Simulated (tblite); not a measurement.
**Geometry relaxation of C₄H₁₁F₂NSi (part 1 of 2)**

C₄H₁₁F₂NSi, computed with GFN2-xTB geometry optimisation, gas phase (tblite 0.8.0).

It belongs to a series of runs on one base structure; here: constitutional isomer.

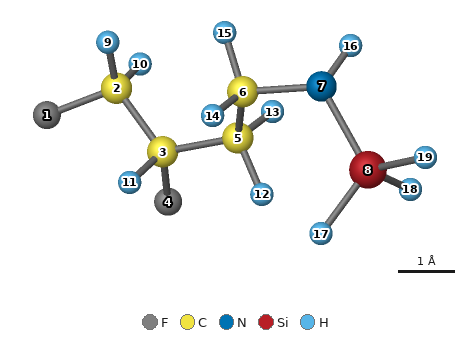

The input geometry (ball-and-stick view, seen at a tilt; atoms are numbered from 1 in the order of the input). Bond lengths as drawn: C–C 1.48 Å, C–F 1.38 to 1.40 Å, C–H 1.11 to 1.13 Å, C–N 1.46 Å, H–N 1.03 Å, H–Si 1.46 to 1.49 Å and N–Si 1.75 Å.

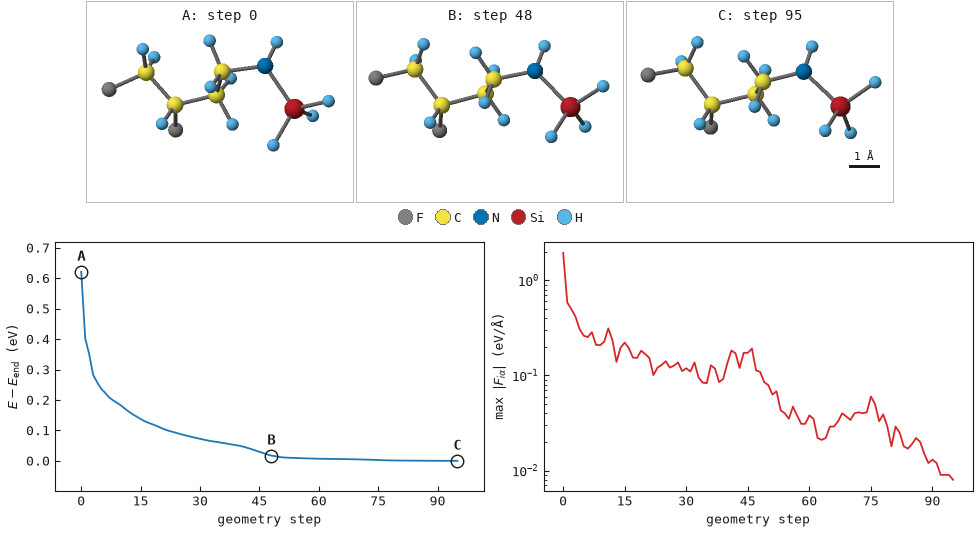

Frames of the relaxation (ball-and-stick view, seen at a tilt) above the curves, on which the letters mark them (steps are counted from 0).

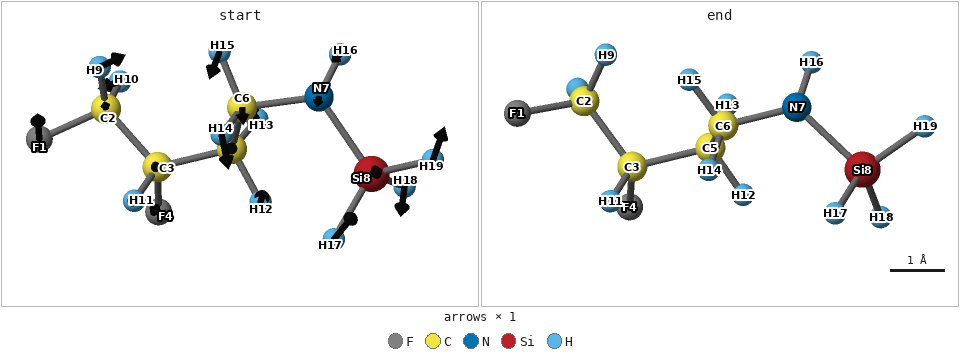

Before (left) and after (right) the relaxation, at one scale (ball-and-stick view, seen at a tilt). The black arrows give the displacements, at true length. The largest move after the best rigid fit is that of H17, 1.17 Å. By element the largest moves are H 1.17 Å, F 0.80 Å, C 0.34 Å, Si 0.33 Å, N 0.21 Å. Distances before and after: C5–C6 1.477 → 1.535 Å, C2–C3 1.476 → 1.528 Å, C5–H12 1.128 → 1.092 Å, C3–H11 1.126 → 1.097 Å. Among the angles that change: N7–Si8–H17 116.0° → 105.4°, N7–Si8–H18 107.0° → 115.5°, C6–N7–Si8 116.9° → 123.7°. The energy falls by 0.621 eV in 95 geometry steps. Largest force component: 1.9 eV/Å at the start, 0.008 eV/Å at the end. (Atoms are counted from 1 in the order of the input.)

The input that produced these results follows, with the program's output.

**Input**
```
{"job": {"kind": "relax", "xc": "GFN2-xTB", "basis": "xTB"}, "charge": 0, "multiplicity": 1}
F     -3.743900    -0.428700    -0.696700
C     -2.677000     0.012300     0.064300
C     -1.471100     0.010700    -0.787400
F     -1.701000     0.883200    -1.859100
C     -0.159700     0.323200    -0.188100
C      0.316700    -0.574600     0.883200
N      1.619900    -0.073700     1.302400
Si     2.874000    -0.016900     0.087800
H     -2.657300    -0.603000     0.982900
H     -2.929400     1.063100     0.359200
H     -1.405000    -1.011000    -1.255900
H      0.583200     0.285400    -1.035800
H     -0.183800     1.363800     0.209400
H      0.438700    -1.636000     0.561700
H     -0.316600    -0.529300     1.809600
H      1.589800     0.695200     1.994000
H      2.652800    -0.835000    -1.096700
H      2.967200     1.382900    -0.372500
H      4.192600    -0.302200     0.709900
```

The first line tells a small driver script what to run in tblite; the rest is the geometry in Å.

Launch command:
```bash
OMP_NUM_THREADS=1 python <driver script> task.json out
```

**Output**
```
step      E/eV     max force
  0    -769.88598    2.452
  1    -770.10452    0.770
  2    -770.15702    0.671
  3    -770.22454    0.434
  4    -770.24894    0.363
  5    -770.27001    0.307
  6    -770.28337    0.266
  7    -770.29844    0.307
  8    -770.30820    0.278
  9    -770.31631    0.239
 10    -770.32513    0.254
 11    -770.33552    0.361
 12    -770.34576    0.304
 13    -770.35440    0.207
 14    -770.36198    0.274
 15    -770.36988    0.242
 16    -770.37700    0.223
 17    -770.38250    0.162
 18    -770.38730    0.224
 19    -770.39243    0.270
 20    -770.39815    0.235
 21    -770.40373    0.200
 22    -770.40813    0.123
 23    -770.41170    0.143
 24    -770.41548    0.163
 25    -770.41918    0.155
 26    -770.42259    0.127
 27    -770.42582    0.154
 28    -770.42889    0.171
 29    -770.43190    0.130
 30    -770.43490    0.140
 31    -770.43780    0.136
 32    -770.44047    0.159
 33    -770.44283    0.117
 34    -770.44483    0.091
 35    -770.44684    0.104
 36    -770.44901    0.151
 37    -770.45129    0.144
 38    -770.45344    0.099
 39    -770.45553    0.097
 40    -770.45790    0.159
 41    -770.46104    0.214
 42    -770.46484    0.193
 43    -770.46905    0.168
 44    -770.47337    0.233
 45    -770.47767    0.234
 46    -770.48185    0.256
 47    -770.48664    0.134
 48    -770.49006    0.118
 49    -770.49194    0.102
 50    -770.49456    0.084
 51    -770.49610    0.079
 52    -770.49689    0.083
 53    -770.49744    0.058
 54    -770.49780    0.052
 55    -770.49840    0.044
 56    -770.49878    0.050
 57    -770.49928    0.042
 58    -770.49964    0.039
 59    -770.50002    0.039
 60    -770.50036    0.045
 61    -770.50063    0.043
 62    -770.50082    0.029
 63    -770.50095    0.025
 64    -770.50108    0.028
 65    -770.50124    0.037
 66    -770.50144    0.037
 67    -770.50168    0.033
 68    -770.50193    0.040
 69    -770.50222    0.037
 70    -770.50255    0.046
 71    -770.50291    0.042
 72    -770.50330    0.047
 73    -770.50371    0.045
 74    -770.50418    0.061
 75    -770.50471    0.076
 76    -770.50522    0.061
 77    -770.50560    0.042
 78    -770.50583    0.046
 79    -770.50605    0.037
 80    -770.50622    0.025
 81    -770.50639    0.030
 82    -770.50648    0.026
 83    -770.50658    0.023
 84    -770.50667    0.023
 85    -770.50677    0.022
 86    -770.50687    0.026
 87    -770.50695    0.024
 88    -770.50700    0.019
 89    -770.50705    0.014
 90    -770.50710    0.016
 91    -770.50715    0.014
 92    -770.50719    0.011
 93    -770.50721    0.010
 94    -770.50723    0.011
 95    -770.50725    0.009
```

**Trajectory as extended XYZ (Å, eV, eV/Å), 25 of the 96 frames kept, from step=0 to step=95**
```
19
Properties=species:S:1:pos:R:3:forces:R:3 step=0 energy=-769.88598
F    -3.7439   -0.4287   -0.6967    0.1260  -0.0590   0.3530
C    -2.6770    0.0123    0.0643   -1.6080   1.0600   0.9920
C    -1.4711    0.0107   -0.7874   -0.1350  -1.5530  -1.8930
F    -1.7010    0.8832   -1.8591    0.0910  -0.1540   0.3680
C    -0.1597    0.3232   -0.1881    0.4970   1.5770  -0.9520
C     0.3167   -0.5746    0.8832    0.6490  -0.4490   1.9480
N     1.6199   -0.0737    1.3024    0.7620  -0.2110   0.1210
Si    2.8740   -0.0169    0.0878    0.6490   0.7490   0.6760
H    -2.6573   -0.6030    0.9829    0.2630   0.0400  -0.5080
H    -2.9294    1.0631    0.3592    0.0550  -0.5200  -0.1320
H    -1.4050   -1.0110   -1.2559   -0.1030   0.5200   0.0480
H     0.5832    0.2854   -1.0358   -0.6490   0.2440   0.7830
H    -0.1838    1.3638    0.2094    0.1090  -0.4580  -0.2800
H     0.4387   -1.6360    0.5617   -0.1710   0.6970   0.1570
H    -0.3166   -0.5293    1.8096    0.1110  -0.2860  -0.8460
H     1.5898    0.6952    1.9940   -0.0830  -0.8000  -0.7960
H     2.6528   -0.8350   -1.0967   -0.1220  -0.2430   0.1350
H     2.9672    1.3829   -0.3725    0.0250  -0.0350  -0.1290
H     4.1926   -0.3022    0.7099   -0.4670  -0.1190  -0.0480
19
Properties=species:S:1:pos:R:3:forces:R:3 step=4 energy=-770.24894
F    -3.7719   -0.4356   -0.6632   -0.3080   0.0020   0.1550
C    -2.7199    0.0381    0.0716    0.1050  -0.0840  -0.1080
C    -1.4906   -0.0264   -0.8281    0.0600   0.0100   0.1430
F    -1.7031    0.8717   -1.8575    0.0070  -0.0510  -0.1300
C    -0.1641    0.3445   -0.1929   -0.0310   0.0410   0.0820
C     0.3635   -0.5568    0.9243   -0.2440  -0.0850  -0.2270
N     1.6827   -0.1262    1.3147   -0.0750  -0.1660   0.0830
Si    2.9176    0.0287    0.1072   -0.0310  -0.0640  -0.2000
H    -2.6343   -0.6037    0.9526    0.0990   0.0080  -0.0160
H    -2.9404    1.0700    0.3602   -0.0600  -0.0060  -0.0440
H    -1.4180   -1.0232   -1.2835   -0.1280   0.0330  -0.0600
H     0.5637    0.3137   -1.0010    0.0590   0.1010  -0.0840
H    -0.1849    1.3648    0.1884   -0.1910   0.1390  -0.0380
H     0.4282   -1.5859    0.5756    0.0520  -0.1590  -0.1390
H    -0.3234   -0.5497    1.7760    0.1250   0.0750   0.0870
H     1.5925    0.6512    1.9505    0.2440   0.0560   0.0920
H     2.6454   -0.8428   -1.0540    0.0030   0.0260   0.3040
H     2.9728    1.3972   -0.3910    0.0670   0.2390  -0.1380
H     4.1744   -0.3202    0.7223    0.2470  -0.1160   0.2390
19
Properties=species:S:1:pos:R:3:forces:R:3 step=8 energy=-770.30820
F    -3.8267   -0.4355   -0.6159    0.0780  -0.0150   0.0680
C    -2.7288    0.0348    0.0609   -0.0340   0.0210   0.0610
C    -1.4981   -0.0315   -0.8353   -0.1060   0.0270  -0.1380
F    -1.7004    0.8556   -1.8793   -0.0090   0.0290  -0.0870
C    -0.1731    0.3582   -0.1920   -0.0670  -0.0230  -0.0790
C     0.3593   -0.5613    0.9095    0.1110   0.0540   0.0280
N     1.6945   -0.1613    1.3174    0.0190   0.1950  -0.1970
Si    2.9412    0.0476    0.1141    0.0800   0.0270   0.1460
H    -2.6064   -0.6022    0.9398    0.0360   0.0060   0.0530
H    -2.9529    1.0666    0.3500    0.0240  -0.0070  -0.0080
H    -1.4434   -1.0238   -1.3022    0.0260  -0.0250   0.0430
H     0.5621    0.3464   -1.0001   -0.0590   0.0760  -0.0090
H    -0.2251    1.3876    0.1764   -0.1220  -0.0900   0.0430
H     0.4287   -1.5933    0.5512   -0.0580   0.0810  -0.0740
H    -0.3051   -0.5456    1.7801    0.0610  -0.0240  -0.0230
H     1.6401    0.6305    1.9471    0.0300  -0.1450   0.0740
H     2.6406   -0.8540   -0.9949    0.0230  -0.0830  -0.0010
H     2.9888    1.4309   -0.4180    0.0660  -0.2100   0.0830
H     4.1948   -0.3405    0.7635   -0.1000   0.1060   0.0150
19
Properties=species:S:1:pos:R:3:forces:R:3 step=12 energy=-770.34576
F    -3.8522   -0.4438   -0.5642    0.0170  -0.0900  -0.0210
C    -2.7334    0.0353    0.0639    0.0760   0.0240  -0.0590
C    -1.5212   -0.0297   -0.8647    0.0720  -0.0720   0.1180
F    -1.7057    0.8488   -1.9194   -0.1190  -0.0760   0.0650
C    -0.2000    0.3656   -0.2080   -0.0350   0.0380   0.0580
C     0.3664   -0.5515    0.8889   -0.1220   0.0890  -0.1210
N     1.6965   -0.1379    1.2742   -0.0260  -0.0550   0.1150
Si    2.9727    0.0515    0.1315   -0.0410  -0.1880  -0.2350
H    -2.5743   -0.5954    0.9457    0.0360   0.0880  -0.0360
H    -2.9551    1.0668    0.3433    0.0250   0.0900   0.0700
H    -1.4581   -1.0303   -1.3062   -0.0160  -0.0520  -0.0770
H     0.5443    0.3920   -1.0073   -0.0740   0.0540  -0.0120
H    -0.2933    1.3814    0.1818   -0.0340   0.0210   0.0460
H     0.4184   -1.5797    0.5104    0.0520   0.1130   0.0190
H    -0.2706   -0.5463    1.7789   -0.0330  -0.0230  -0.0770
H     1.6837    0.5830    1.9791   -0.1260  -0.0430   0.1130
H     2.6490   -0.8818   -0.9462    0.0930  -0.0550  -0.0320
H     3.0244    1.4076   -0.4183    0.1190   0.0940  -0.0520
H     4.1988   -0.3265    0.8087    0.1370   0.0430   0.1180
19
Properties=species:S:1:pos:R:3:forces:R:3 step=16 energy=-770.37700
F    -3.8605   -0.4689   -0.5213    0.0520   0.0270  -0.0040
C    -2.7304    0.0425    0.0624   -0.0520  -0.0380   0.0790
C    -1.5350   -0.0429   -0.8772   -0.0370   0.0320  -0.0310
F    -1.7385    0.8236   -1.9392   -0.0560  -0.0410   0.0080
C    -0.2297    0.3862   -0.2168    0.0510   0.0860  -0.0140
C     0.3620   -0.5260    0.8595    0.0770  -0.0960   0.0970
N     1.6959   -0.1228    1.2506   -0.0010  -0.0300  -0.0020
Si    2.9983    0.0284    0.1247    0.0060   0.1100   0.1940
H    -2.5370   -0.5684    0.9471    0.0040   0.0080   0.0990
H    -2.9483    1.0795    0.3474    0.0180  -0.0850  -0.1030
H    -1.4726   -1.0461   -1.3222    0.0120   0.0430   0.0730
H     0.5094    0.4502   -1.0164    0.0120   0.0970  -0.0230
H    -0.3644    1.3844    0.1989   -0.0090   0.1230  -0.0040
H     0.4202   -1.5445    0.4721    0.0370  -0.0990  -0.0930
H    -0.2556   -0.5516    1.7589   -0.1550   0.0350  -0.0210
H     1.6919    0.5222    2.0275   -0.0230  -0.0390  -0.0820
H     2.6787   -0.9322   -0.9238    0.0910  -0.0630  -0.0660
H     3.0868    1.3934   -0.4285    0.0660  -0.1010  -0.0510
H     4.2189   -0.2978    0.8687   -0.0930   0.0330  -0.0550
19
Properties=species:S:1:pos:R:3:forces:R:3 step=20 energy=-770.39815
F    -3.8568   -0.4855   -0.4953   -0.0160  -0.0610   0.0400
C    -2.7284    0.0363    0.0749    0.0660  -0.0010  -0.0090
C    -1.5441   -0.0442   -0.8793    0.0520   0.0170   0.0690
F    -1.7790    0.7988   -1.9510   -0.0150   0.0320   0.0100
C    -0.2416    0.4160   -0.2209   -0.0280  -0.0310  -0.0100
C     0.3609   -0.5238    0.8438   -0.1100   0.0790  -0.1680
N     1.6907   -0.1254    1.2409   -0.0350  -0.0740   0.0200
Si    3.0103    0.0210    0.1403   -0.0450  -0.0970  -0.1370
H    -2.5136   -0.5474    0.9739   -0.0670  -0.0150   0.0290
H    -2.9420    1.0770    0.3292   -0.0630   0.0570   0.0030
H    -1.4762   -1.0494   -1.3141    0.0800  -0.0180   0.0810
H     0.4887    0.5151   -1.0264    0.0310   0.0600   0.0520
H    -0.4108    1.4092    0.2092    0.0740  -0.0870  -0.0210
H     0.4296   -1.5364    0.4277   -0.0680   0.0830   0.0100
H    -0.2794   -0.5506    1.7331    0.0420  -0.0680  -0.1130
H     1.6882    0.4773    2.0477    0.0130   0.0550  -0.0210
H     2.7289   -0.9702   -0.9139    0.0990   0.1370   0.1630
H     3.1463    1.3625   -0.4504   -0.0250  -0.0290  -0.0550
H     4.2185   -0.2711    0.9027    0.0170  -0.0380   0.0580
19
Properties=species:S:1:pos:R:3:forces:R:3 step=24 energy=-770.41548
F    -3.8527   -0.5138   -0.4595    0.0320  -0.0530   0.0190
C    -2.7237    0.0341    0.0890   -0.0660   0.0360   0.0130
C    -1.5477   -0.0431   -0.8750   -0.0190   0.0040  -0.0210
F    -1.8173    0.7799   -1.9554    0.0290  -0.0180   0.0280
C    -0.2531    0.4433   -0.2315    0.0510   0.0590  -0.0210
C     0.3503   -0.5103    0.8072    0.0780  -0.0520   0.0560
N     1.6826   -0.1434    1.2321    0.0090   0.0630  -0.0480
Si    3.0196    0.0100    0.1503    0.0720   0.0680   0.1190
H    -2.5073   -0.5293    1.0021   -0.0220   0.0490  -0.0190
H    -2.9514    1.0814    0.3119   -0.0470  -0.0150   0.0440
H    -1.4603   -1.0556   -1.2882    0.0510  -0.0010   0.0230
H     0.4783    0.5881   -1.0263    0.0350  -0.0350  -0.0690
H    -0.4368    1.4205    0.2171    0.0090   0.0560   0.0770
H     0.4204   -1.5146    0.3821   -0.0610  -0.0320  -0.1260
H    -0.2973   -0.5647    1.6856    0.0010  -0.0170   0.0250
H     1.6869    0.4453    2.0510   -0.0320   0.0310  -0.0650
H     2.7935   -0.9887   -0.8806   -0.0190  -0.1290  -0.0970
H     3.1919    1.3266   -0.4851   -0.0880   0.0110  -0.0130
H     4.2141   -0.2564    0.9454   -0.0120  -0.0240   0.0760
19
Properties=species:S:1:pos:R:3:forces:R:3 step=28 energy=-770.42889
F    -3.8418   -0.5489   -0.4363   -0.0110   0.0000  -0.0470
C    -2.7280    0.0386    0.0996    0.0310  -0.0370  -0.0070
C    -1.5468   -0.0364   -0.8659    0.0150   0.0500   0.0500
F    -1.8349    0.7667   -1.9524    0.0120  -0.0110  -0.0640
C    -0.2493    0.4702   -0.2386   -0.0400  -0.0240   0.0790
C     0.3504   -0.5097    0.7819   -0.0130   0.0120  -0.0440
N     1.6767   -0.1444    1.2164    0.0450  -0.0370  -0.0020
Si    3.0361    0.0028    0.1646    0.0120  -0.1020  -0.1370
H    -2.5135   -0.5061    1.0217    0.0760   0.0250   0.0540
H    -2.9752    1.0838    0.3117   -0.0530  -0.0190  -0.0230
H    -1.4318   -1.0568   -1.2581   -0.0460   0.0690   0.0020
H     0.4806    0.6248   -1.0385   -0.0960  -0.0220   0.0540
H    -0.4397    1.4346    0.2390    0.0480   0.0100  -0.0290
H     0.3986   -1.5038    0.3230    0.0860   0.0480  -0.0200
H    -0.3050   -0.5820    1.6552    0.0490  -0.0080   0.0010
H     1.6738    0.4434    2.0357   -0.0520   0.0240  -0.0430
H     2.8379   -1.0169   -0.8705    0.0140   0.0170   0.0850
H     3.1925    1.3043   -0.5110   -0.0460  -0.0170   0.0510
H     4.2096   -0.2549    0.9949   -0.0300   0.0230   0.0390
19
Properties=species:S:1:pos:R:3:forces:R:3 step=32 energy=-770.44047
F    -3.8319   -0.5846   -0.4168    0.0690  -0.0200   0.0400
C    -2.7313    0.0387    0.1109   -0.0340   0.0460   0.0110
C    -1.5510   -0.0214   -0.8541   -0.0510  -0.0110  -0.0400
F    -1.8506    0.7478   -1.9646    0.0210   0.0390   0.0670
C    -0.2590    0.4970   -0.2317   -0.0180   0.0310  -0.0520
C     0.3551   -0.5059    0.7522   -0.0010  -0.0050  -0.0010
N     1.6816   -0.1552    1.1955   -0.0660   0.0040   0.0710
Si    3.0591   -0.0204    0.1628   -0.0670   0.0450   0.1370
H    -2.4940   -0.4735    1.0496    0.0000   0.0140  -0.0720
H    -3.0109    1.0793    0.3038   -0.0360   0.0030  -0.0260
H    -1.4206   -1.0432   -1.2324   -0.0370  -0.0190   0.0030
H     0.4550    0.6631   -1.0397    0.0070   0.0160  -0.0170
H    -0.4419    1.4561    0.2567    0.0010   0.0020   0.0210
H     0.4028   -1.4800    0.2552    0.0840  -0.0080   0.0190
H    -0.2974   -0.6027    1.6257    0.0630  -0.0650   0.0040
H     1.6534    0.4387    2.0116    0.0690   0.0130  -0.0910
H     2.8851   -1.0577   -0.8442    0.0130  -0.1030  -0.0410
H     3.1903    1.2765   -0.5242    0.0130  -0.0170   0.0200
H     4.1963   -0.2432    1.0563   -0.0290   0.0360  -0.0520
19
Properties=species:S:1:pos:R:3:forces:R:3 step=36 energy=-770.44901
F    -3.8152   -0.6221   -0.3913   -0.0490  -0.0490   0.0140
C    -2.7366    0.0473    0.1191    0.0070  -0.0090  -0.0380
C    -1.5611   -0.0094   -0.8497    0.0470   0.0230   0.0250
F    -1.8629    0.7454   -1.9653   -0.0280   0.0640  -0.0090
C    -0.2699    0.5203   -0.2340    0.0480  -0.0540   0.0440
C     0.3561   -0.5036    0.7247    0.0130  -0.0350   0.0190
N     1.6742   -0.1662    1.1857    0.0640   0.0380   0.0290
Si    3.0626   -0.0387    0.1765    0.0460  -0.0650  -0.1280
H    -2.4766   -0.4443    1.0608   -0.0050   0.0310   0.0070
H    -3.0484    1.0808    0.2907   -0.0230   0.0370  -0.0100
H    -1.4223   -1.0371   -1.2109   -0.0480   0.0140  -0.0260
H     0.4358    0.7021   -1.0461    0.0090   0.0150  -0.0070
H    -0.4484    1.4712    0.2750   -0.0310  -0.0560  -0.0080
H     0.4257   -1.4625    0.2027    0.0110  -0.0110  -0.0060
H    -0.2815   -0.6361    1.6023   -0.0880  -0.0600  -0.0150
H     1.6524    0.4448    1.9858   -0.0180   0.0740   0.0440
H     2.9300   -1.1058   -0.8200    0.0150   0.0380   0.0880
H     3.1950    1.2467   -0.5298    0.0090  -0.0110  -0.0060
H     4.1815   -0.2235    1.0960    0.0210   0.0160  -0.0160
```

Run time: the GFN2-xTB geometry optimisation behind this (19 atoms in its input) needed 2.3 s of wall time on one thread of Intel Xeon at 2.5 GHz, with a peak memory of 0.18 GiB. The host was shared, so the time is rough.
